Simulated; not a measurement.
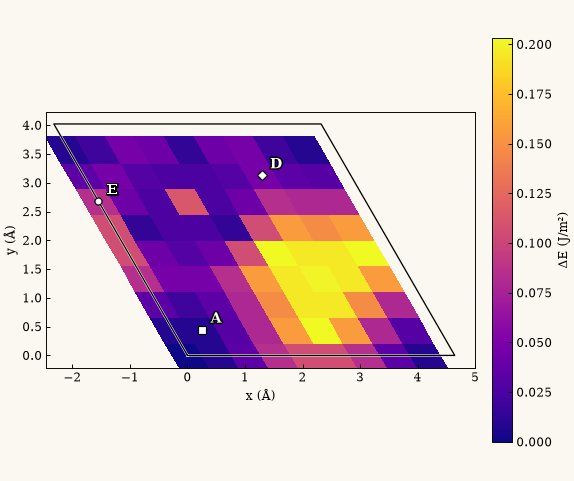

A bilayer of two InSb sheets of the honeycomb type (4 atoms in the cell). The upper layer of a bilayer is slid over the lower one; relaxed at each slide: the heights of all atoms; the origin of the map has Sb4 above In1. Places are given modulo a cell vector. The map is drawn in real space over the plane of the slide. The grid has 9 × 9 points; 19 points were computed and 62 follow by symmetry. All energies are given in J/m² relative to the lowest grid point. The relaxed layer distance jumps between some neighbouring points. Theory: DFT PBE+D3(BJ), scalar-relativistic, plane waves, PAW. Settings: cutoff 420 eV, k-mesh 6×6×1, gaussian smearing 0.05 eV, no spin polarisation.

The picture shows one coloured cell a grid point, the outline of one cell of the plane, lettered points.

Is D the lowest point of the computed grid?

Answer. No. D lies 0.047 J/m² above the lowest grid point, which is at (0/9, 0/9) of the cell vectors.

Rank the lettered points by energy, lowest first.

Answer. A (0.008 J/m²), D (0.047 J/m²), E (0.085 J/m²).

PAW datasets: the set soft_1.

The run behind this (4 atoms in its input) needed 26 min of wall time on one thread of Arm Neoverse V2. Launch command: `dft run input.yaml --threads 1 --pin off --max-ram 3072MiB --backend cpu --events-out ev --progress --plain --runs-dir out`. The host was shared with other jobs. The program was a development build.
